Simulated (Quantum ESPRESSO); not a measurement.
# Band gap under strain: honeycomb InP monolayer

Runs of a honeycomb InP monolayer, by RPBE in Quantum ESPRESSO; each point is a run of its own. Spin–orbit coupling is left out.

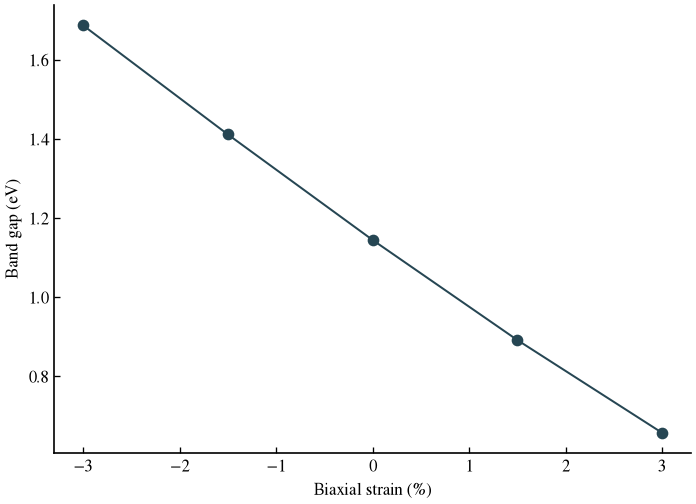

The gap is 1.14 eV in the starting cell, from which the strain counts, 1.69 eV at −3 % and 0.66 eV at +3 %. Among these cells the one at +1.5 % has the lowest energy, so the starting cell isn't quite the equilibrium of this functional. The gaps are taken between the mesh's k-points, so a finer mesh can make them a little smaller.

```
Biaxial strain (%)  Band gap (eV)
                −3           1.69
              −1.5           1.41
                 0           1.14
               1.5          0.892
                 3          0.657
```

Values given without a source come from calculations.

The run (Quantum ESPRESSO, whole script of 5 runs, RPBE, InP, k-mesh 12×12×1, cutoff 40 Ry) took 3.4 min on 2 MPI ranks of Arm Neoverse V2, shared host.

[This study's Quantum ESPRESSO runs used version 7.5.]
